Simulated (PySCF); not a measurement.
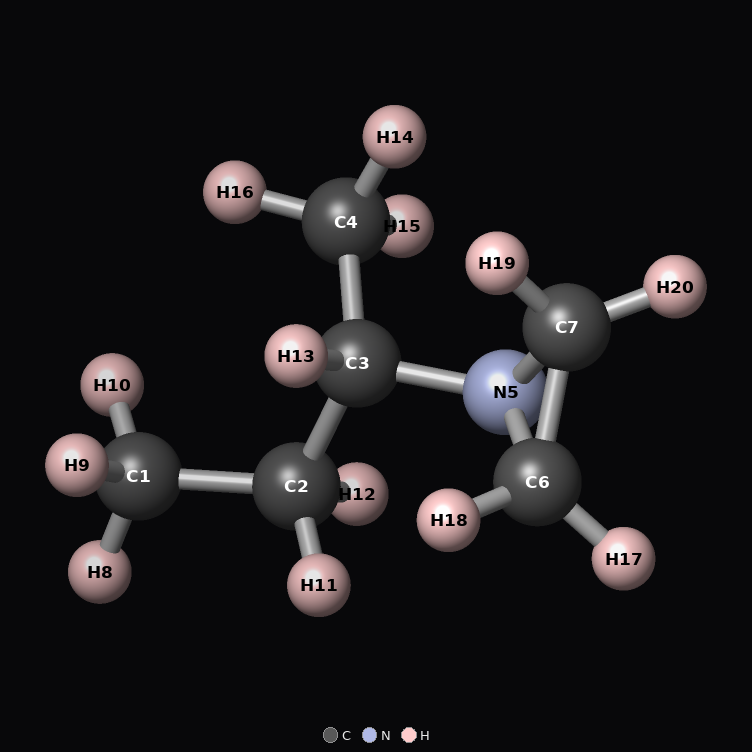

The geometry was computed by an optimisation with PBE0-D3(BJ)/def2-SVP. No frequency run is at hand to confirm it as a minimum. Properties computed with B3LYP/pcJ-1 indirect spin-spin coupling, non-relativistic, gas phase (PySCF 2.14.0). Isotopes: 13C, 1H, 15N.

Give the spin–spin coupling constants of these pairs, with the number of bonds between them: N5/C6, N5/C7, C2/N5, C4/N5, N5/H20, C1/N5, N5/H11, N5/H15.

```csv
pair,bonds apart,J (Hz)
"N5, C6",1,9.4
"N5, C7",1,9.3
"C2, N5",2,−5.0
"C4, N5",2,−5.0
"N5, H20",2,−7.1
"C1, N5",3,−2.7
"N5, H11",3,−1.7
"N5, H15",3,−1.2
```

Cost: the B3LYP/pcJ-1 indirect spin-spin coupling run behind this (20 atoms in its input) took 2.1 min of wall time on one thread (processor not recorded).
